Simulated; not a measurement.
## Run report: MoPd₂, single-point calculation

System: MoPd₂ (P6/mmm, 3 atoms in the cell).
Method: DFT PBE, scalar-relativistic, plane waves, PAW, no spin polarisation.

The structure was made by swapping elements on the sites of another compound; it need not be a known phase. It belongs to a series of runs on one base structure; here: TbCd2 type (P6/mmm, No. 191).

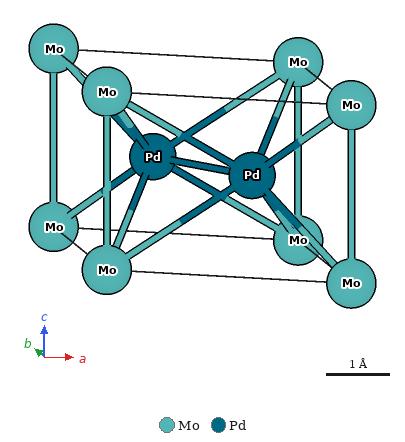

The input geometry (ball-and-stick view of the cell of the calculation, seen slightly off an axis).

The input:
```yaml
crystal:
  lattice:
    - [4.130527089, 0.0, 0.0]
    - [-2.0652635446, 3.5771413902, 0.0]
    - [0.0, 0.0, 2.905264883]
  atoms:
    - { symbol: Mo, position: [0.0, 0.0, 0.0] }
    - { symbol: Pd, position: [0.3333333333, 0.6666666667, 0.5] }
    - { symbol: Pd, position: [0.6666666667, 0.3333333333, 0.5] }
basis:
  ecutwfc: 420
kpoints:
  mp_grid: { grid: [6, 6, 6] }
hamiltonian:
  xc: pbe
scf:
  occupations: { method: gaussian, width: 0.1 }
  lower_state_search: "off"
output:
  forces: true
  stress: true
  eigenvalues: true
```

Run as:
```bash
dft run input.yaml --threads 1 --pin off --max-ram 2560MiB --backend cpu --events-out ev --progress --plain --runs-dir out
```

What the program printed:
```
Engine: dft, aarch64-unknown-linux-gnu
Pseudopotentials: kind: paw
Pseudopotential: Mo, paw, valence charge 14, recommended cutoff 420 eV (normal), Mo.paw
Pseudopotential: Pd, paw, valence charge 18, recommended cutoff 420 eV (normal), Pd.paw
Functional definition: PBE
  parameter kappa = 0.804
  parameter beta = 0.06672455060314922
  exchange = pbe_x(kappa = kappa, mu = beta*pi^2/3)
  correlation = pbe_c(beta = beta)
Crystal: 3 atoms, lattice volume = 42.927 Å³
Basis set: ecut = 420 eV, 825 PW (Γ), exchange–correlation on 60×60×40 points (8 copies of the dense FFT grid, shifted against one another)
Bands: 30, of which v1, the nominal top of the filled ones, is band 25 counted from 1 (24 counted from 0)
Symmetry: 24 space group operations
Space group: P6/mmm (ITA 191), of the structure as read, at distance tolerance 3.5e-5 Å
k-points: 28 of 216
Non-local potential: Mo, projectors of the file, l = 0: 3, l = 1: 2, l = 2: 2, l = 3: 1
Non-local potential: Pd, projectors of the file, l = 0: 2, l = 1: 2, l = 2: 2, l = 3: 1
PAW form: soft (Blöchl's): semilocal exchange-correlation on the pseudo side does not see the compensation charge
PAW one-centre angular grid: Mo, 590 points (default); XC on 64 Gauss nodes
PAW one-centre angular grid: Pd, 590 points (default); XC on 64 Gauss nodes
Initial density: superposition of atomic densities (neutral atoms: chi_scale 0, normalization atom), corrected by the library's trained network
Initial wavefunctions: pseudopotential atomic-orbital guess
Functional: x = pbe(κ = 0.804, μ = 0.2195149727645171), c = pbe(β = 0.06672455060314922)
SCF iter   1: F=—  HF=-18900.488348 eV  |F-HF|=—  |Δ(HF+E_count)|=         —  Δρ=7.61e-3  dr2=1.45e-2  ethr=1.77e-3  ⟨swp⟩=5.3  Hψ=3264  notcnv=0
preconditioner: auto → Kerker (q_TF=auto, 2.799 Å⁻¹)  [metal: Δε(μ)=0.040 eV  Ē_g=6.141 eV  σ=0.100 eV  W_gap=0.22  n_scr=20 (ndim 8)  ℏωp=28.9 eV  f_vac=0.000  D(μ)=2.98/eV (n_scr^D=32)]
SCF iter   2: F=—  HF=-18900.487736 eV  |F-HF|=—  |Δ(HF+E_count)|=   6.13e-4  Δρ=3.85e-3  dr2=3.16e-3  ethr=2.89e-5  ⟨swp⟩=1.4  Hψ=1121  notcnv=0
SCF iter   3: F=—  HF=-18900.487884 eV  |F-HF|=—  |Δ(HF+E_count)|=   1.48e-4  Δρ=7.50e-4  dr2=1.29e-4  ethr=6.33e-6  ⟨swp⟩=2.1  Hψ=1173  notcnv=0
SCF iter   4: F=—  HF=-18900.487900 eV  |F-HF|=—  |Δ(HF+E_count)|=   1.58e-5  Δρ=1.21e-4  dr2=3.73e-6  ethr=2.58e-7  ⟨swp⟩=2.0  Hψ=1149  notcnv=0
SCF iter   5: F=—  HF=-18900.487910 eV  |F-HF|=—  |Δ(HF+E_count)|=   9.97e-6  Δρ=2.40e-5  dr2=1.33e-7  ethr=7.47e-9  ⟨swp⟩=2.5  Hψ=1264  notcnv=0
SCF iter   6: F=-18900.487910 eV  HF=-18900.487910 eV  |F-HF|=1.81e-9  |Δ(HF+E_count)|=   5.06e-8  Δρ=4.18e-6  dr2=6.69e-9  ethr=2.00e-10  ⟨swp⟩=5.5  Hψ=2800  notcnv=0
SCF 1 converged in 6 iterations: F = -18900.487910 eV  dr2 = 6.69e-9
  greatest PAW one-centre occupation: 0.999 electrons in one spin orbital (limit 2), on the Pd atom at site 2 (counted from 0), in its partial waves of l = 0
SCF converged after 6 iterations
Free energy (F): -18900.487910 eV
Harris-Foulkes:  -18900.487910 eV  (|F-HF|=1.81e-9)
Internal energy: -18900.472223 eV  (E = F + TS)
E sigma→0 (E₀):  -18900.480066 eV
Entropy (-TS):   -0.015686 eV (-5.229 meV/atom)
Fermi energy:    21.873526 eV
--- Per-component energies (eV) ---
  E_band       = -271.951447
  E_kinetic    = 1476.092130
  E_local      = -4339.108612  (includes V_loc(G=0)·N_el)
  E_nonlocal   = 575.093431
  E_hartree    = 1737.867783
  E_xc         = -524.325020
  E_vxc        = -657.049980  (∫ρ·V_xc dr)
  E_paw        = -10701.431332  (= ΣΔE_a)
  E_vpaw       = -802.710964  (= ΣTr[D̂ρ^β])
  E_aug_tail   = 0.000465  (compensation charges beyond the density's cutoff)
  E_ewald      = -7124.661069
  E_smearing   = -0.015686  (= −TS)
  E_closure    = -0.000000  (closes the sum)
  Σ components = -18900.487910   (vs F -18900.487910, Δ=0.00e0)
--- Forces (eV/Å), atoms counted from 1 ---
  atom   1  Mo     0.00000000    -0.00000000     0.00000000
  atom   2  Pd    -0.00000000    -0.00000000     0.00000000
  atom   3  Pd     0.00000000     0.00000000     0.00000000
  max |Σ_I F_I| component: 4.63e-18 eV/Å
--- Stress (GPa, compression-positive) ---
       45.797137      -0.000000       0.000000
       -0.000000      45.797137       0.000000
        0.000000       0.000000     -13.332683
  P = ⅓ Tr σ = 26.0872 GPa (260.872 kbar)
--- Band table (eV; the first three rows and the last of 28) ---
  k-point 0: bands = ["-63.0685", "-62.8997", "-39.1860", "-29.1140", "-29.1140", "-28.6016", "-28.5101", "-28.5101", "-28.4600", "-13.2703", "-13.2703", "-12.9213", "14.0575", "15.9264", "17.9301", "17.9301", "17.9459", "17.9459", "18.5412", "18.5412", "18.6230", "19.7195", "19.7195", "20.4644", "20.4644", "20.5932", "23.9718", "23.9718", "31.3069", "31.3301"]
  k-point 1: bands = ["-63.0663", "-62.8977", "-39.1729", "-29.1106", "-29.1106", "-28.6329", "-28.5075", "-28.5075", "-28.4880", "-13.2569", "-13.2569", "-13.0613", "14.6375", "16.3794", "17.3134", "17.3134", "17.5559", "17.5559", "18.3076", "18.3076", "19.2321", "19.6946", "19.6946", "21.2342", "21.5635", "21.5635", "23.8128", "23.8128", "30.2724", "31.2381"]
  k-point 2: bands = ["-63.0618", "-62.8936", "-39.1467", "-29.1039", "-29.1039", "-28.6951", "-28.5437", "-28.5021", "-28.5021", "-13.3339", "-13.2301", "-13.2301", "15.8437", "16.3571", "16.3571", "16.8933", "16.8933", "17.5572", "18.3203", "18.3203", "19.5490", "19.5490", "20.6876", "22.7501", "23.1038", "23.1038", "23.6165", "23.6165", "27.2201", "30.9149"]
  k-point 27: bands = ["-62.9760", "-62.9760", "-39.1316", "-29.1760", "-28.8020", "-28.8020", "-28.6514", "-28.6514", "-28.4227", "-13.4544", "-13.2234", "-13.2234", "15.7674", "16.1452", "17.2580", "17.2580", "17.6452", "17.6452", "18.4047", "18.4047", "20.1663", "20.9590", "20.9590", "21.7494", "21.7494", "21.8582", "24.2236", "24.3884", "27.3727", "27.3727"]
```

Key numbers:

```tsv
quantity	value
outcome	converged
space group (tolerance 0.01 Å)	P6/mmm (191)
electrons treated	50
free energy	−18900.4879 eV
Fermi energy	21.874 eV
gap on the k-point mesh	none (metallic)
pressure	26.09 GPa
largest force (length of the vector)	under 0.001 eV/Å
hardware	1 thread of Arm Neoverse V1, 24 GiB of memory available, shared host
wall time	1.7 s
peak memory	0.31 GiB
```
